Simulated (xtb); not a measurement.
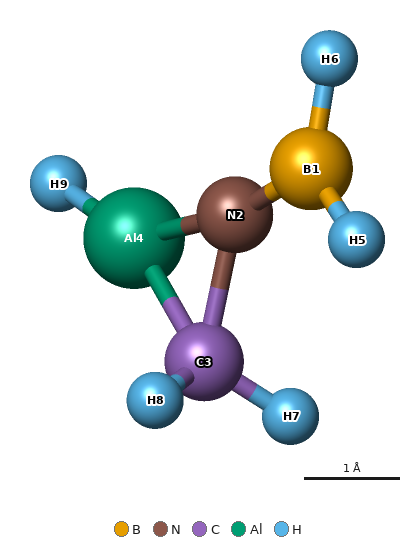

The structure as given in the input (ball-and-stick view, seen at a tilt; atoms are numbered from 1 in the order of the input). Sticks mark near contacts. Bond lengths as drawn: Al–C 1.93 Å, Al–H 1.54 Å, Al–N 1.78 Å, B–H 1.17 to 1.18 Å, B–N 1.39 Å, C–H 1.09 Å and C–N 1.59 Å.

Frequency calculation, with input and output: CH5AlBN

- system: CH5AlBN
- method: GFN2-xTB (xtb 6.7.1 later snapshot)

The geometry was optimised with GFN2-xTB.

Input (struc.xyz):
```
9

B     -0.292227     1.106869    -1.115857
N     -0.261982     0.315600     0.023489
C      0.673188    -0.962886     0.168573
Al    -0.490999    -0.446726     1.615953
H      0.397305     0.839418    -2.030355
H     -1.009909     2.035149    -1.147271
H      0.439522    -1.713727    -0.586971
H      1.727107    -0.695327     0.085600
H     -1.181996    -0.478379     2.986829
```

File xtb.inp:
```
$symmetry
   desy=0.05
$end
```

Hardware: 1 thread of Arm Neoverse V1, 24 GiB of memory available, shared host.

Launch command:
```bash
xtb struc.xyz -I xtb.inp --hess --gfn 2 > run.log
```

Log:
```
* xtb version 6.7.1
   ID    Z sym.   atoms
    1    5 B      1
    2    7 N      2
    3    6 C      3
    4   13 Al     4
    5    1 H      5-9

           -------------------------------------------------
          |                Calculation Setup                |
           -------------------------------------------------

          program call               : xtb struc.xyz -I xtb.inp --hess --gfn 2
          coordinate file            : struc.xyz
          omp threads                :                     1

           -------------------------------------------------
          |                 G F N 2 - x T B                 |
           -------------------------------------------------

      * Hamiltonian:
        H0-scaling (s, p, d)           1.850000    2.230000    2.230000
        zeta-weighting                 0.500000
      * Dispersion:
        s8                             2.700000
        a1                             0.520000
        a2                             5.000000
        s9                             5.000000
      * Repulsion:
        kExp                           1.500000    1.000000
        rExp                           1.000000
      * Coulomb:
        alpha                          2.000000
        third order                    shell-resolved
        anisotropic                    true
        a3                             3.000000
        a5                             4.000000
        cn-shift                       1.200000
        cn-exp                         4.000000
        max-rad                        5.000000

          ...................................................
          :                      SETUP                      :
          :.................................................:
          :  # basis functions                  27          :
          :  # atomic orbitals                  26          :
          :  # shells                           14          :
          :  # electrons                        20          :
          :  max. iterations                   250          :
          :  Hamiltonian                  GFN2-xTB          :
          :  restarted?                      false          :
          :  GBSA solvation                  false          :
          :  PC potential                    false          :
          :  electronic temp.          300.0000000     K    :
          :  accuracy                    1.0000000          :
          :  -> integral cutoff          0.2500000E+02      :
          :  -> integral neglect         0.1000000E-07      :
          :  -> SCF convergence          0.1000000E-05 Eh   :
          :  -> wf. convergence          0.1000000E-03 e    :
          :  Broyden damping             0.4000000          :
          :  net charge                          0          :
          :  unpaired electrons                  0          :
          ...................................................

 iter      E             dE          RMSdq      gap      omega  full diag
   1     -9.7966235 -0.979662E+01  0.204E+01    2.98       0.0  T
   2     -9.9382851 -0.141662E+00  0.101E+01    2.71       1.0  T
   3     -9.8846238  0.536612E-01  0.831E+00    1.71       1.0  T
   4     -9.9745254 -0.899015E-01  0.204E+00    2.58       1.0  T
   5     -9.9929124 -0.183870E-01  0.161E+00    2.24       1.0  T
   6     -9.9966147 -0.370232E-02  0.837E-01    2.28       1.0  T
   7     -9.9968799 -0.265253E-03  0.323E-01    2.26       1.0  T
   8     -9.9970865 -0.206511E-03  0.127E-01    2.30       1.0  T
   9     -9.9970971 -0.106179E-04  0.449E-02    2.31       1.0  T
  10     -9.9971021 -0.503374E-05  0.265E-02    2.30       1.3  T
  11     -9.9971031 -0.974130E-06  0.107E-02    2.30       3.1  T
  12     -9.9971036 -0.526656E-06  0.358E-03    2.30       9.3  T
  13     -9.9971037 -0.752685E-07  0.741E-04    2.30      45.0  T
  14     -9.9971037 -0.193605E-08  0.129E-04    2.30     257.4  T

   *** convergence criteria satisfied after 14 iterations ***

         #    Occupation            Energy/Eh            Energy/eV
      -------------------------------------------------------------
         1        2.0000           -0.5914720             -16.0948
       ...           ...                  ...                  ...
         4        2.0000           -0.4788788             -13.0310
         5        2.0000           -0.4750496             -12.9268
         6        2.0000           -0.4404951             -11.9865
         7        2.0000           -0.4273705             -11.6293
         8        2.0000           -0.3798907             -10.3374
         9        2.0000           -0.3796716             -10.3314
        10        2.0000           -0.3572807              -9.7221 (HOMO)
        11                         -0.2727899              -7.4230 (LUMO)
        12                         -0.2194837              -5.9725
        13                         -0.2103493              -5.7239
        14                         -0.1729250              -4.7055
        15                         -0.1191870              -3.2432
       ...                                ...                  ...
        26                          1.4897593              40.5384
      -------------------------------------------------------------
                  HL-Gap            0.0844908 Eh            2.2991 eV
             Fermi-level           -0.3150353 Eh           -8.5725 eV

 SCC (total)                   0 d,  0 h,  0 min,  0.004 sec
 SCC setup                      ...        0 min,  0.000 sec (  2.955%)
 Dispersion                     ...        0 min,  0.000 sec (  0.905%)
 classical contributions        ...        0 min,  0.000 sec (  0.184%)
 integral evaluation            ...        0 min,  0.001 sec ( 11.660%)
 iterations                     ...        0 min,  0.003 sec ( 60.812%)
 molecular gradient             ...        0 min,  0.001 sec ( 21.360%)
 printout                       ...        0 min,  0.000 sec (  1.785%)

         :::::::::::::::::::::::::::::::::::::::::::::::::::::
         ::                     SUMMARY                     ::
         :::::::::::::::::::::::::::::::::::::::::::::::::::::
         :: total energy              -9.877876767478 Eh    ::
         :: gradient norm              0.000028274991 Eh/a0 ::
         :: HOMO-LUMO gap              2.299111912555 eV    ::
         ::.................................................::
         :: SCC energy                -9.997101867202 Eh    ::
         :: -> isotropic ES            0.058016243738 Eh    ::
         :: -> anisotropic ES          0.008852017969 Eh    ::
         :: -> anisotropic XC         -0.000014659983 Eh    ::
         :: -> dispersion             -0.004223141872 Eh    ::
         :: repulsion energy           0.119225099724 Eh    ::
         :: add. restraining           0.000000000000 Eh    ::
         :: total charge              -0.000000000000 e     ::
         :::::::::::::::::::::::::::::::::::::::::::::::::::::

           -------------------------------------------------
          |                Numerical Hessian                |
           -------------------------------------------------
step length          :   0.00500
SCC accuracy         :   0.30000
Hessian scale factor :   1.00000
frozen atoms in %    :   0.00000    0
RMS gradient         :   0.00003
estimated CPU  time      0.00 min

writing file <hessian>, containing the non-mass-weighted Hessian matrix in atomic units (Eₕ/Bohr²).

 projected vibrational frequencies (cm⁻¹)
eigval :       -0.00    -0.00    -0.00     0.00     0.00     0.00
eigval :      175.34   285.00   384.20   424.62   488.54   543.41
eigval :      597.81   633.81   811.50   846.74   933.84   987.89
eigval :     1035.11  1154.97  1379.40  1408.59  1841.98  2566.33
eigval :     2600.63  2928.95  2932.34
           -------------------------------------------------
          |                Property Printout                |
           -------------------------------------------------

    * Orbital Energies and Occupations

         #    Occupation            Energy/Eh            Energy/eV
      -------------------------------------------------------------
         1        2.0000           -0.5914720             -16.0948
         2        2.0000           -0.5392711             -14.6743
         3        2.0000           -0.5077218             -13.8158
         4        2.0000           -0.4788785             -13.0309
         5        2.0000           -0.4750498             -12.9268
         6        2.0000           -0.4404950             -11.9865
         7        2.0000           -0.4273704             -11.6293
         8        2.0000           -0.3798907             -10.3374
         9        2.0000           -0.3796715             -10.3314
        10        2.0000           -0.3572807              -9.7221 (HOMO)
        11                         -0.2727894              -7.4230 (LUMO)
        12                         -0.2194834              -5.9724
        13                         -0.2103488              -5.7239
        14                         -0.1729247              -4.7055
        15                         -0.1191866              -3.2432
        16                         -0.1083441              -2.9482
        17                         -0.0392102              -1.0670
        18                          0.0042440               0.1155
        19                          0.1773751               4.8266
        20                          0.2366557               6.4397
        21                          0.3095074               8.4221
       ...                                ...                  ...
        26                          1.4897597              40.5384
      -------------------------------------------------------------
                  HL-Gap            0.0844913 Eh            2.2991 eV
             Fermi-level           -0.3150351 Eh           -8.5725 eV

     #   Z          covCN         q      C6AA      α(0)
     1   5          2.720     0.246    17.742     7.059
     2   7          2.511    -0.295    27.657     7.810
     3   6          3.579    -0.117    23.558     7.048
     4  13          2.515     0.367    95.383    20.054
     5   1          0.937    -0.121     6.353     3.941
     6   1          0.938    -0.128     6.653     4.033
     7   1          0.924     0.056     2.247     2.344
     8   1          0.924     0.056     2.247     2.344
     9   1          0.884    -0.063     4.443     3.299

 Mol. C6AA /au·bohr⁶  :       1149.760674
 Mol. C8AA /au·bohr⁸  :      42320.941674
 Mol. α(0) /au        :         57.933416

Wiberg/Mayer (AO) data.
largest (>0.10) Wiberg bond orders for each atom

 ---------------------------------------------------------------------------
     #   Z sym  total        # sym  WBO       # sym  WBO       # sym  WBO
 ---------------------------------------------------------------------------
     1   5      3.395 --     2      1.380     5      0.955     6      0.953
     2   7      3.466 --     1      1.380     4      1.138     3      0.897
     3   6      3.894 --     4      1.029     8      0.938     7      0.938
                             2      0.897
     4  13      3.263 --     2      1.138     3      1.029     9      0.896
     5   1      0.982 --     1      0.955
     6   1      0.984 --     1      0.953
     7   1      0.997 --     3      0.938
     8   1      0.997 --     3      0.938
     9   1      0.993 --     4      0.896
 ---------------------------------------------------------------------------

Topologies differ in total number of bonds
Writing topology from bond orders to xtbtopo.mol

molecular dipole:
                 x           y           z       tot (Debye)
 q only:        0.044      -0.641       0.886
   full:        0.031      -0.621       0.882       2.743
molecular quadrupole (traceless):
                xx          xy          yy          xz          yz          zz
 q only:        0.184       0.962      -0.773      -0.306       0.517       0.589
Molecule has the following symmetry elements: (sigma)
It seems to be the Cs point group
  q+dip:        0.021       1.027      -2.958      -3.019       1.386       2.937
   full:        1.652       3.181      -0.912       0.960       2.359      -0.740

           -------------------------------------------------
          |               Frequency Printout                |
           -------------------------------------------------
 projected vibrational frequencies (cm⁻¹)
eigval :       -0.00    -0.00    -0.00     0.00     0.00     0.00
eigval :      175.34   285.00   384.20   424.62   488.54   543.41
eigval :      597.81   633.81   811.50   846.74   933.84   987.89
eigval :     1035.11  1154.97  1379.40  1408.59  1841.98  2566.33
eigval :     2600.63  2928.95  2932.34
 reduced masses (amu)
    1:      6.64    2:      5.40    3:      4.59    4:      4.81    5:      3.96    6:      3.55
    7:      2.79    8:      2.45    9:      1.04   10:      1.16   11:      1.18   12:      1.28
   13:      3.76   14:      5.20   15:      3.39   16:      1.36   17:      1.61   18:      1.15
   19:      1.43   20:      1.17   21:      4.23   22:      1.24   23:      1.06   24:      1.06
   25:      1.11   26:      1.10   27:      1.05
 IR intensities (km·mol⁻¹)
    1:      0.45    2:      1.03    3:      0.90    4:      1.19    5:      1.86    6:      0.17
    7:      0.91    8:      0.08    9:      0.48   10:     11.55   11:     65.41   12:     77.48
   13:     52.96   14:     42.12   15:      8.06   16:    144.06   17:     16.16   18:      2.91
   19:     26.31   20:     22.31   21:    118.15   22:     26.33   23:    477.15   24:    197.26
   25:    204.18   26:     21.50   27:     26.99
 Raman intensities (Ä⁴*amu⁻¹)
    1:      0.00    2:      0.00    3:      0.00    4:      0.00    5:      0.00    6:      0.00
    7:      0.00    8:      0.00    9:      0.00   10:      0.00   11:      0.00   12:      0.00
   13:      0.00   14:      0.00   15:      0.00   16:      0.00   17:      0.00   18:      0.00
   19:      0.00   20:      0.00   21:      0.00   22:      0.00   23:      0.00   24:      0.00
   25:      0.00   26:      0.00   27:      0.00
 output can be read by thermo (or use thermo option).
 writing <g98.out> molden fake output.
 recommended (thermochemical) frequency scaling factor: 1.0
           -------------------------------------------------
          |             Thermodynamic Functions             |
           -------------------------------------------------

cs  symmetry found (for desy threshold:  0.50E-01) used in thermo

          ...................................................
          :                      SETUP                      :
          :.................................................:
          :  # frequencies                          21      :
          :  # imaginary freq.                       0      :
          :  linear?                             false      :
          :  only rotor calc.                    false      :
          :  symmetry                               cs      :
          :  rotational number                       1      :
          :  scaling factor                  1.0000000      :
          :  rotor cutoff                   50.0000000 cm⁻¹ :
          :  imag. cutoff                  -20.0000000 cm⁻¹ :
          :.................................................:

    mode    ω/cm⁻¹     T·S(HO)/kcal·mol⁻¹    T·S(FR)/kcal·mol⁻¹   T·S(vib)
   ------------------------------------------------------------------------
       1    175.34    -0.70885 ( 99.34%)    -0.68455 (  0.66%)    -0.70869
       2    285.00    -0.44825 ( 99.91%)    -0.54076 (  0.09%)    -0.44834
   ------------------------------------------------------------------------

   temp. (K)  partition function   enthalpy   heat capacity  entropy
                                   cal/mol     cal/K/mol   cal/K/mol   J/K/mol
 298.15  VIB   4.53                 1679.771     13.787      8.636
         ROT  0.553E+05              888.727      2.981     24.683
         INT  0.250E+06             2568.498     16.768     33.318
         TR   0.175E+26             1481.212      4.968     38.605
         TOT                        4049.7106    21.7363    71.9237   300.9289

       T/K    H(0)-H(T)+PV         H(T)/Eh          T*S/Eh         G(T)/Eh
   ------------------------------------------------------------------------
    298.15    0.645362E-02    0.633189E-01    0.341733E-01    0.291456E-01
   ------------------------------------------------------------------------

         :::::::::::::::::::::::::::::::::::::::::::::::::::::
         ::                  THERMODYNAMIC                  ::
         :::::::::::::::::::::::::::::::::::::::::::::::::::::
         :: total free energy          -9.848731146984 Eh   ::
         ::.................................................::
         :: total energy               -9.877876767485 Eh   ::
         :: zero point energy           0.056865286083 Eh   ::
         :: G(RRHO) w/o ZPVE           -0.027719665581 Eh   ::
         :: G(RRHO) contrib.            0.029145620501 Eh   ::
         :::::::::::::::::::::::::::::::::::::::::::::::::::::

           -------------------------------------------------
          | TOTAL ENERGY               -9.877876767485 Eh   |
          | TOTAL ENTHALPY             -9.814557856731 Eh   |
          | TOTAL FREE ENERGY          -9.848731146984 Eh   |
          | GRADIENT NORM               0.000028180377 Eh/α |
          | HOMO-LUMO GAP               2.299124683549 eV   |
           -------------------------------------------------

------------------------------------------------------------------------
------------------------------------------------------------------------
 total:
 *  cpu-time:     0 d,  0 h,  0 min,  0.173 sec
 * ratio c/w:     1.000 speedup
 SCF:
 *  cpu-time:     0 d,  0 h,  0 min,  0.005 sec
 * ratio c/w:     1.000 speedup
 analytical hessian:
 *  cpu-time:     0 d,  0 h,  0 min,  0.160 sec
 * ratio c/w:     1.000 speedup
```

Standard error:
```
normal termination of xtb
```

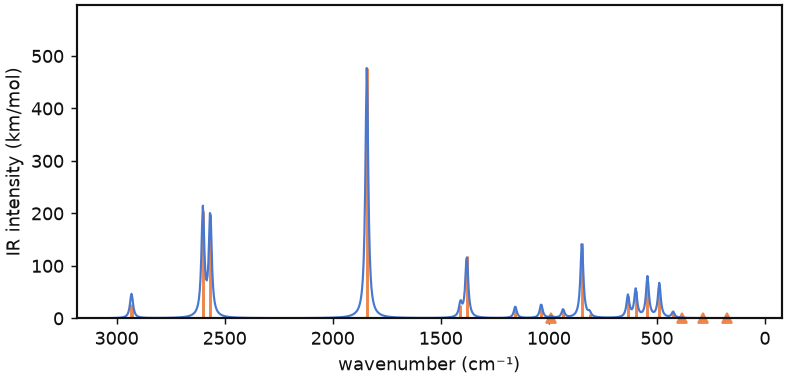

Harmonic infrared spectrum, unscaled: sticks (degenerate modes added up, dark ones marked on the axis) with a Lorentzian envelope of 16 cm⁻¹ full width, scaled to the tallest stick. 21 modes from 175 to 2932 cm⁻¹, none imaginary. The strongest line is at 1842 cm⁻¹ (477 km/mol).

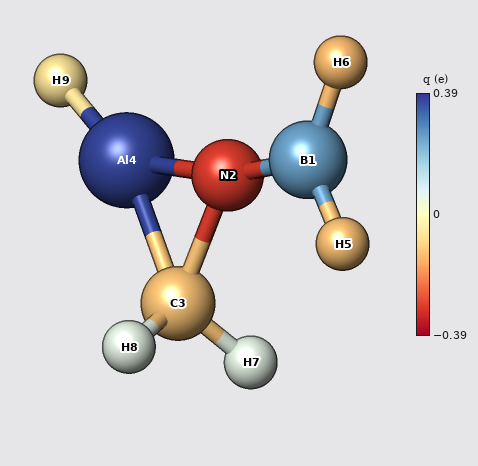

Mulliken charges, as the colour of each atom (ball-and-stick view, seen at a tilt; atoms are numbered from 1 in the order of the input). By element: B +0.25, N −0.30, C −0.12, Al +0.37 and H −0.13 to +0.06 e.

Results in brief:

```json
{"quantity": "outcome", "value": "converged"}
{"quantity": "electrons treated", "value": "20"}
{"quantity": "total energy", "value": "−9.877877 hartree"}
{"quantity": "dispersion energy", "value": "−0.004223 hartree"}
{"quantity": "basis functions", "value": "27"}
{"quantity": "HOMO", "value": "−9.72 eV"}
{"quantity": "LUMO", "value": "−7.42 eV"}
{"quantity": "zero-point energy", "value": "0.056865 hartree"}
{"quantity": "dipole moment", "value": "2.74 D"}
{"quantity": "wavenumbers, lowest and highest", "value": "175 and 2932 cm⁻¹"}
{"quantity": "peak memory", "value": "0.073 GiB"}
```

Notes:

Settings chosen away from the usual ones: method = gfn2-xtb; task = frequencies; x = {"symmetry_threshold": 0.05}; geo = {"prev": "A"}.
